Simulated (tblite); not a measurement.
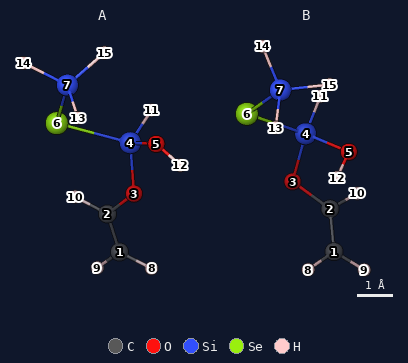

Two geometries of C2H8O2SeSi2, drawn at one scale. One is the start of a relaxation, the other its converged end. Style: ball-and-stick. Shown from a free direction.

Theory: tblite 0.8.0, GFN2-xTB geometry optimisation, gas phase. 

**Which one is relaxed?**

Structure A is the relaxed one. The atom that moves furthest after the best rigid fit is H10 (2.40 Å). By element the largest moves are H 2.40 Å, O 1.68 Å, Si 1.07 Å, C 0.73 Å, Se 0.61 Å. Near-neighbour distances that change, for instance: Si4–O5 1.748 → 1.618 Å, O3–Si4 1.743 → 1.620 Å, O5–H12 0.998 → 0.954 Å, C2–O3 1.394 → 1.352 Å. Bond angles that change, for instance: C2–O3–Si4 114.5° → 129.0°, Si4–O5–H12 109.1° → 119.2°, Se6–Si7–H14 112.9° → 103.1°. Among other motions, groups turn about O3–Si4 by about 165°, Si4–O5 by about 90°, C2–O3 by about 45°. The energy falls by 0.844 eV in 275 geometry steps.

The GFN2-xTB geometry optimisation behind this (15 atoms in its input) needed 7.3 s of wall time on one thread of Intel Xeon at 2.5 GHz, with a peak memory of 0.18 GiB. The host was shared, so the time is rough.
